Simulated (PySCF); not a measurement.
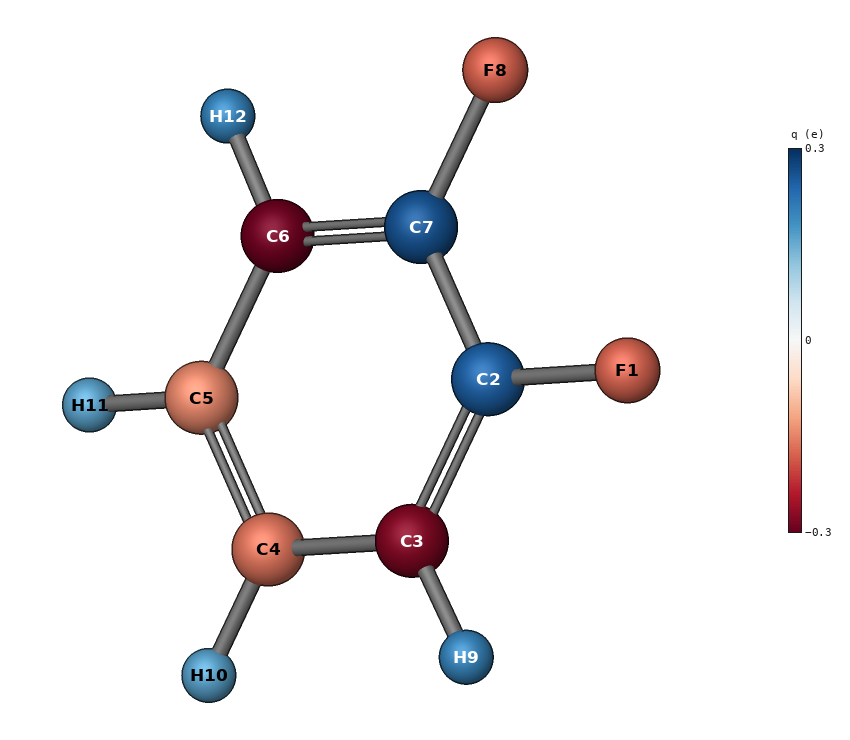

Atoms are coloured by their ESP-fitted charges. The geometry was computed by an optimisation with GFN2-xTB. No frequency run is at hand to confirm it as a minimum. Method: PBE0/pcSseg-1, gas phase (PySCF 2.14.0).

Give the ESP-fitted charges atom by atom.

```tsv
atom	value (e)
F1	−0.18
C2	0.25
C3	−0.28
C4	−0.16
C5	−0.14
C6	−0.29
C7	0.26
F8	−0.18
H9	0.20
H10	0.16
H11	0.16
H12	0.20
```

Cost: the PBE0/pcSseg-1 NMR shielding run behind this (12 atoms in its input) took 16 s (wall time) on one thread (processor not recorded).
